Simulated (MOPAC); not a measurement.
Energy and gradient calculation, with input and output: C₂H₆BFSSi

C₂H₆BFSSi, SMILES C=CB(S)[SiH2]F, computed with AM1, closed shell (MOPAC 23.2.5).

The geometry: force field.

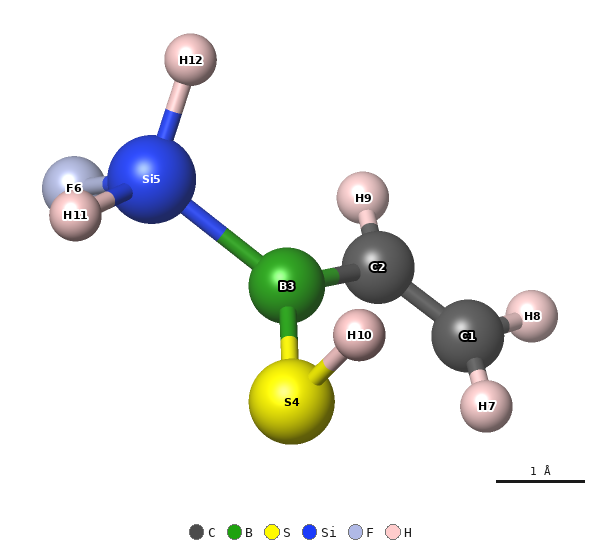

Fig. 1: The structure (ball-and-stick view, seen at a tilt; atoms are numbered from 1 in the order of the input).

**Input file (calc.mop)**
```
AM1 DISP GRADIENTS BONDS 1SCF AUX(PRECISION=6) THREADS=1
gradient of C2H6BFSSi

C -2.189200 1 0.409400 1 -0.159000 1
C -0.937800 1 0.736300 1 -0.111800 1
B 0.129900 1 -0.348400 1 0.168900 1
S -0.208700 1 -2.148700 1 0.474100 1
Si 2.032300 1 0.167400 1 0.219000 1
F 2.254000 1 1.341500 1 1.446900 1
H -2.584200 1 -0.551200 1 -0.014600 1
H -2.914100 1 1.261200 1 -0.383900 1
H -0.608100 1 1.780400 1 -0.229300 1
H -0.181800 1 -2.456200 1 -0.870400 1
H 2.853700 1 -1.003300 1 0.539300 1
H 2.431100 1 0.756400 1 -1.045300 1
```

Run on 1 thread of Arm Neoverse N1, 60 GiB of memory available, shared host.

Command:
```bash
mopac calc.mop
```

**Output**
```
MOPAC v23.2.5
AM1 CALCULATION RESULTS

 *  AM1        - The AM1 Hamiltonian to be used
 *  1SCF       - DO 1 SCF AND THEN STOP
 *  THREADS=1  - MULTI-THREADING NOT USED
 *  AUX        - OUTPUT AUXILIARY INFORMATION
 *  GRADIENTS  - ALL GRADIENTS TO BE PRINTED
 *  DISP       - PRINT DISPERSION AND HYDROGEN BOND ENERGIES
 *  BONDS      - FINAL BOND-ORDER MATRIX TO BE PRINTED
AM1 DISP GRADIENTS BONDS 1SCF AUX(PRECISION=6) THREADS=1
 gradient of C2H6BFSSi

   ATOM   CHEMICAL          X               Y               Z
  NUMBER   SYMBOL      (ANGSTROMS)     (ANGSTROMS)     (ANGSTROMS)

     1       C         -2.18920000  *   0.40940000  *  -0.15900000  *
     2       C         -0.93780000  *   0.73630000  *  -0.11180000  *
     3       B          0.12990000  *  -0.34840000  *   0.16890000  *
     4       S         -0.20870000  *  -2.14870000  *   0.47410000  *
     5      Si          2.03230000  *   0.16740000  *   0.21900000  *
     6       F          2.25400000  *   1.34150000  *   1.44690000  *
     7       H         -2.58420000  *  -0.55120000  *  -0.01460000  *
     8       H         -2.91410000  *   1.26120000  *  -0.38390000  *
     9       H         -0.60810000  *   1.78040000  *  -0.22930000  *
    10       H         -0.18180000  *  -2.45620000  *  -0.87040000  *
    11       H          2.85370000  *  -1.00330000  *   0.53930000  *
    12       H          2.43110000  *   0.75640000  *  -1.04530000  *

          CARTESIAN COORDINATES

    NO.       ATOM           X           Y           Z

     1         C         -2.1892      0.4094     -0.1590
     2         C         -0.9378      0.7363     -0.1118
     3         B          0.1299     -0.3484      0.1689
     4         S         -0.2087     -2.1487      0.4741
     5        Si          2.0323      0.1674      0.2190
     6         F          2.2540      1.3415      1.4469
     7         H         -2.5842     -0.5512     -0.0146
     8         H         -2.9141      1.2612     -0.3839
     9         H         -0.6081      1.7804     -0.2293
    10         H         -0.1818     -2.4562     -0.8704
    11         H          2.8537     -1.0033      0.5393
    12         H          2.4311      0.7564     -1.0453

           Empirical Formula: C2 H6 B S Si F  =    12 atoms

      MOLECULAR POINT GROUP   :   C1

      RHF CALCULATION, NO. OF DOUBLY OCCUPIED LEVELS = 17

 -------------------------------------------------------------------------------
 AM1 DISP GRADIENTS BONDS 1SCF AUX(PRECISION=6) THREADS=1
 gradient of C2H6BFSSi

     1SCF WAS SPECIFIED, SO BFGS WAS NOT USED
     SCF FIELD WAS ACHIEVED

                              AM1 CALCULATION

          FINAL HEAT OF FORMATION =        -45.00266 KCAL/MOL =    -188.29111 KJ/MOL

          TOTAL ENERGY            =     -27012.29150 KCAL/MOL = ELECTRONIC ENERGY + CORE-CORE REPULSION
          ENERGY OF ATOMS         =      26967.28884 KCAL/MOL
                              SUM =        -45.00266 KCAL/MOL
          DISPERSION ENERGY       =          0.00000 KCAL/MOL
                              SUM =        -45.00266 KCAL/MOL = FINAL HEAT OF FORMATION

          TOTAL ENERGY            =      -1171.36382 EV
          ELECTRONIC ENERGY       =      -3557.14785 EV
          CORE-CORE REPULSION     =       2385.78403 EV
          COSMO AREA              =        157.66 SQUARE ANGSTROMS
          COSMO VOLUME            =        155.90 CUBIC ANGSTROMS

          GRADIENT NORM           =        187.38336          =       54.09292 PER ATOM
          IONIZATION POTENTIAL    =          8.960163 EV
          HOMO LUMO ENERGIES (EV) =         -8.960 -0.701
          NO. OF FILLED LEVELS    =         17
          MOLECULAR WEIGHT        =        120.0233         POINT GROUP:  C1

          MOLECULAR DIMENSIONS (Angstroms)

            Atom       Atom       Distance
            H    11    H     8     6.26480
            H    10    F     6     4.92527
            S     4    H    12     3.14579

          SCF CALCULATIONS        =          1

          WALL-CLOCK TIME         =      0.016 SECONDS
          COMPUTATION TIME        =      0.015 SECONDS

          LARGEST ATOMIC GRADIENTS

          Atom     Label                     Cartesian Gradients           Cartesian Coordinates       |Gradient|
                                           X          Y          Z        X          Y          Z

             1       C                  72.644    -56.394     17.800   -2.18920    0.40940   -0.15900     93.671
             5      Si                  10.688    -50.098    -70.342    2.03230    0.16740    0.21900     87.018
             2       C                 -83.211     17.422    -12.032   -0.93780    0.73630   -0.11180     85.863
             6       F                   9.256     55.489     59.131    2.25400    1.34150    1.44690     81.616
             7       H                  18.746     39.615     -5.089   -2.58420   -0.55120   -0.01460     44.121
             4       S                   0.080    -27.230     24.122   -0.20870   -2.14870    0.47410     36.378
             8       H                  -4.396     24.052     -6.194   -2.91410    1.26120   -0.38390     25.223
             3       B                 -20.550     -3.733      1.450    0.12990   -0.34840    0.16890     20.936
            10       H                   2.537     -2.285    -16.567   -0.18180   -2.45620   -0.87040     16.916
             9       H                  -6.513      4.601      0.489   -0.60810    1.78040   -0.22930      7.989

       FINAL  POINT  AND  DERIVATIVES

   PARAMETER     ATOM    TYPE            VALUE        GRADIENT
      1          1  C    CARTESIAN X    -2.189200     72.644267  KCAL/ANGSTROM
      2          1  C    CARTESIAN Y     0.409400    -56.393912  KCAL/ANGSTROM
      3          1  C    CARTESIAN Z    -0.159000     17.800061  KCAL/ANGSTROM
      4          2  C    CARTESIAN X    -0.937800    -83.211222  KCAL/ANGSTROM
      5          2  C    CARTESIAN Y     0.736300     17.422207  KCAL/ANGSTROM
      6          2  C    CARTESIAN Z    -0.111800    -12.032494  KCAL/ANGSTROM
      7          3  B    CARTESIAN X     0.129900    -20.549521  KCAL/ANGSTROM
      8          3  B    CARTESIAN Y    -0.348400     -3.732527  KCAL/ANGSTROM
      9          3  B    CARTESIAN Z     0.168900      1.450235  KCAL/ANGSTROM
     10          4  S    CARTESIAN X    -0.208700      0.080350  KCAL/ANGSTROM
     11          4  S    CARTESIAN Y    -2.148700    -27.229974  KCAL/ANGSTROM
     12          4  S    CARTESIAN Z     0.474100     24.121557  KCAL/ANGSTROM
     13          5 Si    CARTESIAN X     2.032300     10.687726  KCAL/ANGSTROM
     14          5 Si    CARTESIAN Y     0.167400    -50.098484  KCAL/ANGSTROM
     15          5 Si    CARTESIAN Z     0.219000    -70.341988  KCAL/ANGSTROM
     16          6  F    CARTESIAN X     2.254000      9.255597  KCAL/ANGSTROM
     17          6  F    CARTESIAN Y     1.341500     55.488687  KCAL/ANGSTROM
     18          6  F    CARTESIAN Z     1.446900     59.130833  KCAL/ANGSTROM
     19          7  H    CARTESIAN X    -2.584200     18.746337  KCAL/ANGSTROM
     20          7  H    CARTESIAN Y    -0.551200     39.614813  KCAL/ANGSTROM
     21          7  H    CARTESIAN Z    -0.014600     -5.088999  KCAL/ANGSTROM
     22          8  H    CARTESIAN X    -2.914100     -4.396391  KCAL/ANGSTROM
     23          8  H    CARTESIAN Y     1.261200     24.052088  KCAL/ANGSTROM
     24          8  H    CARTESIAN Z    -0.383900     -6.194090  KCAL/ANGSTROM
     25          9  H    CARTESIAN X    -0.608100     -6.512537  KCAL/ANGSTROM
     26          9  H    CARTESIAN Y     1.780400      4.601298  KCAL/ANGSTROM
     27          9  H    CARTESIAN Z    -0.229300      0.488701  KCAL/ANGSTROM
     28         10  H    CARTESIAN X    -0.181800      2.537053  KCAL/ANGSTROM
     29         10  H    CARTESIAN Y    -2.456200     -2.285008  KCAL/ANGSTROM
     30         10  H    CARTESIAN Z    -0.870400    -16.567457  KCAL/ANGSTROM
     31         11  H    CARTESIAN X     2.853700      0.277810  KCAL/ANGSTROM
     32         11  H    CARTESIAN Y    -1.003300     -2.841767  KCAL/ANGSTROM
     33         11  H    CARTESIAN Z     0.539300      2.705268  KCAL/ANGSTROM
     34         12  H    CARTESIAN X     2.431100      0.440530  KCAL/ANGSTROM
     35         12  H    CARTESIAN Y     0.756400      1.402579  KCAL/ANGSTROM
     36         12  H    CARTESIAN Z    -1.045300      4.528374  KCAL/ANGSTROM

   ATOM   CHEMICAL          X               Y               Z
  NUMBER   SYMBOL      (ANGSTROMS)     (ANGSTROMS)     (ANGSTROMS)

     1       C         -2.18920000  *   0.40940000  *  -0.15900000  *
     2       C         -0.93780000  *   0.73630000  *  -0.11180000  *
     3       B          0.12990000  *  -0.34840000  *   0.16890000  *
     4       S         -0.20870000  *  -2.14870000  *   0.47410000  *
     5      Si          2.03230000  *   0.16740000  *   0.21900000  *
     6       F          2.25400000  *   1.34150000  *   1.44690000  *
     7       H         -2.58420000  *  -0.55120000  *  -0.01460000  *
     8       H         -2.91410000  *   1.26120000  *  -0.38390000  *
     9       H         -0.60810000  *   1.78040000  *  -0.22930000  *
    10       H         -0.18180000  *  -2.45620000  *  -0.87040000  *
    11       H          2.85370000  *  -1.00330000  *   0.53930000  *
    12       H          2.43110000  *   0.75640000  *  -1.04530000  *

                             CARTESIAN COORDINATES

   1    C       -2.189200000     0.409400000    -0.159000000
   2    C       -0.937800000     0.736300000    -0.111800000
   3    B        0.129900000    -0.348400000     0.168900000
   4    S       -0.208700000    -2.148700000     0.474100000
   5   Si        2.032300000     0.167400000     0.219000000
   6    F        2.254000000     1.341500000     1.446900000
   7    H       -2.584200000    -0.551200000    -0.014600000
   8    H       -2.914100000     1.261200000    -0.383900000
   9    H       -0.608100000     1.780400000    -0.229300000
  10    H       -0.181800000    -2.456200000    -0.870400000
  11    H        2.853700000    -1.003300000     0.539300000
  12    H        2.431100000     0.756400000    -1.045300000

           Empirical Formula: C2 H6 B S Si F  =    12 atoms

      MOLECULAR POINT GROUP   :   C1

                  EIGENVALUES
 -46.58193 -34.71517 -24.08502 -20.68845 -17.69222 -16.85396 -15.73824 -15.21362
 -14.54285 -14.39591 -13.71043 -12.92462 -11.97107 -11.53764 -11.36260 -10.72461
  -8.96016  -0.70110  -0.07800   1.00917   1.30535   1.44170   1.64532   2.19421
   2.27315   3.56403   3.99880   4.65299   5.12312   5.29509

              NET ATOMIC CHARGES AND DIPOLE CONTRIBUTIONS

  ATOM NO.   TYPE          CHARGE      No. of ELECS.   s-Pop       p-Pop
    1          C          -0.106401        4.1064     1.24480     2.86160
    2          C          -0.327034        4.3270     1.25644     3.07060
    3          B           0.037721        2.9623     1.33007     1.63221
    4          S          -0.250626        6.2506     1.89582     4.35481
    5         Si           1.016633        2.9834     0.86010     2.12326
    6          F          -0.434967        7.4350     1.90153     5.53344
    7          H           0.134201        0.8658     0.86580
    8          H           0.103600        0.8964     0.89640
    9          H           0.137022        0.8630     0.86298
   10          H           0.102634        0.8974     0.89737
   11          H          -0.197916        1.1979     1.19792
   12          H          -0.214866        1.2149     1.21487
 DIPOLE           X         Y         Z       TOTAL
 POINT-CHG.    -0.746    -0.421    -2.451     2.597
 HYBRID        -0.459     0.922    -0.784     1.294
 SUM           -1.205     0.501    -3.235     3.488

          ATOMIC ORBITAL ELECTRON POPULATIONS

     Atom    s        px        py        pz
    1  C   1.24480   0.96630   1.01918   0.87612
    2  C   1.25644   0.99575   1.03595   1.03890
    3  B   1.33007   0.80494   0.66906   0.15821
    4  S   1.89582   1.96675   1.25287   1.13519
    5 Si   0.86010   0.81117   0.66544   0.64665
    6  F   1.90153   1.94985   1.79888   1.78471
    7  H   0.86580
    8  H   0.89640
    9  H   0.86298
   10  H   0.89737
   11  H   1.19792
   12  H   1.21487

          BONDING CONTRIBUTION OF EACH M.O.

  0.4791  1.7080  1.5872  1.6675  1.5025  1.6631  1.6868  1.3385  1.0956  1.0346
  1.2366  1.2811  1.3060  2.0232  1.7086  1.3601  0.5125 -0.9812 -2.1987 -1.9258
 -1.8690 -1.8819 -1.7527 -1.6599 -1.2985 -1.8669 -1.9924 -1.8998 -1.9203 -1.9437

            (VALENCIES)   BOND ORDERS

     1  C     (3.910)     2  C 1.906     8  H 0.955     7  H 0.950     3  B 0.078

     2  C     (3.915)     1  C 1.906     3  B 0.995     9  H 0.939     5 Si 0.033     4  S 0.022

     3  B     (2.966)     2  C 0.995     4  S 0.949     5 Si 0.859     1  C 0.078     6  F 0.026    10  H 0.025
                          8  H 0.014

     4  S     (2.015)    10  H 0.957     3  B 0.949     5 Si 0.058     2  C 0.022     9  H 0.012

     5 Si     (3.630)    11  H 0.931    12  H 0.916     3  B 0.859     6  F 0.819     4  S 0.058     2  C 0.033

     6  F     (0.898)     5 Si 0.819     3  B 0.026    12  H 0.022    11  H 0.022

     7  H     (0.982)     1  C 0.950     9  H 0.013

     8  H     (0.989)     1  C 0.955     3  B 0.014

     9  H     (0.981)     2  C 0.939     7  H 0.013     4  S 0.012

    10  H     (0.989)     4  S 0.957     3  B 0.025

    11  H     (0.961)     5 Si 0.931     6  F 0.022

    12  H     (0.954)     5 Si 0.916     6  F 0.022

 *                    *
 * JOB ENDED NORMALLY *
 *                    *

 TOTAL JOB TIME:             0.03 SECONDS

 == MOPAC DONE ==
```

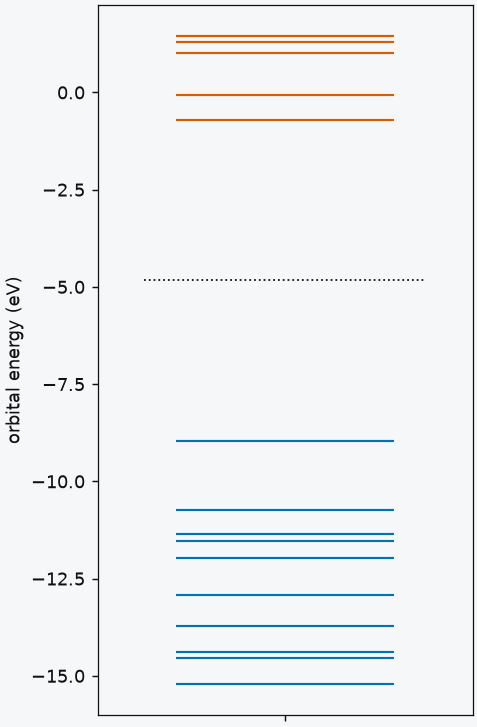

Fig. 2: Orbital energies near the frontier; the dotted line parts filled from empty levels, and levels within 0.02 eV of each other stand side by side. Highest filled −8.96 eV, lowest empty −0.70 eV, 8.26 eV apart.

**Key numbers**

```tsv
quantity	value
outcome	converged
total energy	−43.046826 hartree
dispersion energy	0.000000 hartree
heat of formation	−45.00 kcal/mol
basis functions	30
largest force	4.062 eV/Å
HOMO	−8.96 eV
LUMO	−0.70 eV
dipole moment	3.49 D
peak memory	0.073 GiB
```

**Remarks**

MOPAC's energies along a path are heats of formation.
